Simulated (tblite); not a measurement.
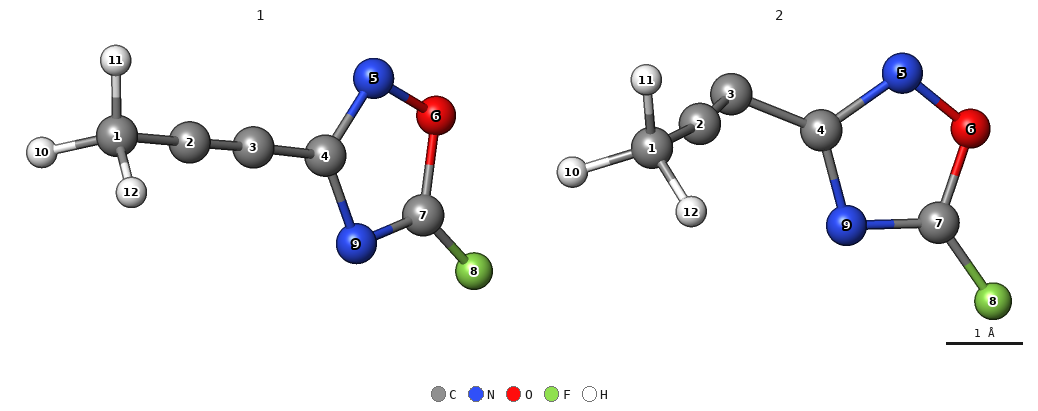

Two geometries of C₅H₃FN₂O (charge +1, multiplicity 2), drawn at one scale. One is the start of a relaxation, the other its converged end. A ball-and-stick model, seen from a free direction.

The calculation used GFN2-xTB geometry optimisation, gas phase (tblite). 

Q: Which one is relaxed?

A: Structure 1 is the relaxed one. The largest move after the best rigid fit is that of C3, 1.06 Å. By element the largest moves are C 1.06 Å, F 0.68 Å, H 0.68 Å, N 0.45 Å, O 0.42 Å. Some distances before and after: C7–F8 1.369 → 1.275 Å, C2–C3 1.282 → 1.225 Å, C1–C2 1.455 → 1.400 Å, C3–C4 1.440 → 1.388 Å. Bond angles that change, for instance: C2–C3–C4 124.8° → 178.6°, C1–C2–C3 171.7° → 179.6°, N5–C4–N9 104.6° → 110.2°. The energy falls by 135.4 kJ/mol in 58 geometry steps.

Timing: the GFN2-xTB geometry optimisation behind this (12 atoms in its input) took 0.29 s of wall time on one thread of Arm Neoverse V2, with a peak memory of 0.18 GiB. The host was shared, so the time is rough.
